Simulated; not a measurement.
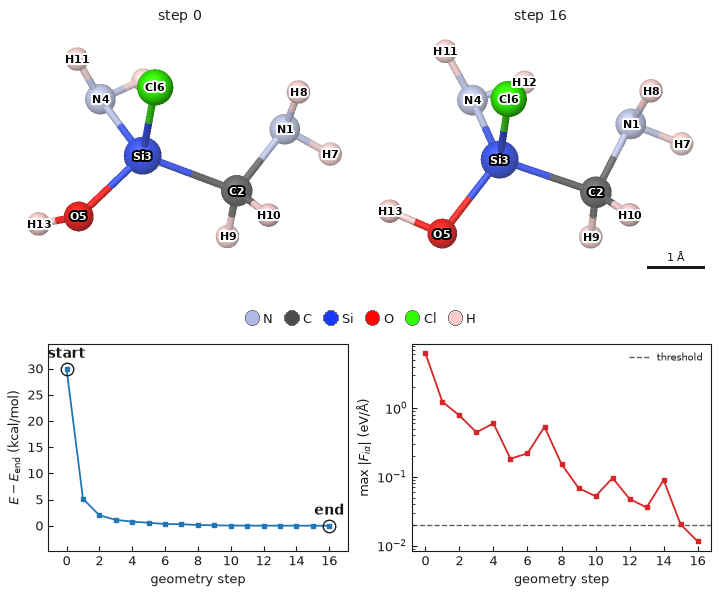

First and last geometry of a relaxation of CH7ClN2OSi, with the history of the run. A ball-and-stick model, seen at a tilt.

The run prepares the start of a later molecular dynamics calculation, from a guessed geometry.

The calculation used an electronic-structure code, RKS r2SCAN-D4/STO-3G. Settings: no spin polarisation; force threshold 0.02 eV/Å; at most 40 steps.

**Did the run converge, and what did it change?**

It converged. The energy falls by 29.9 kcal/mol in 16 geometry steps. Largest force component: 6.3 eV/Å at the start, 0.011 eV/Å at the end. The largest move after the best rigid fit is that of H13, 0.64 Å. Largest moves by element: H 0.64 Å, O 0.35 Å, Cl 0.29 Å, N 0.28 Å, Si 0.09 Å, C 0.04 Å. Among the contacts that change: N4–H11 0.935 → 1.048 Å, Si3–Cl6 2.075 → 2.152 Å, Si3–O5 1.619 → 1.689 Å, N1–H7 0.991 → 1.061 Å. Among the angles between lasting bonds that change: Si3–O5–H13 115.3° → 104.8°, N4–Si3–O5 104.1° → 114.5°, H7–N1–H8 110.8° → 101.5°. Among other motions, groups turn about Si3–O5 by about 65°.

Limits of the set-up: STO-3G is a minimal basis, so the numbers are rough.

Timing: the r2SCAN-D4/STO-3G relaxation behind this (13 atoms in its input) took 90 s on one thread of Arm Neoverse V1, with a peak memory of 0.17 GiB. Command: `dft run input.yaml --threads 1 --pin off --max-ram 2048MiB --backend cpu --events-out ev --progress --plain --runs-dir out`. The host was shared, and the program was a development build.
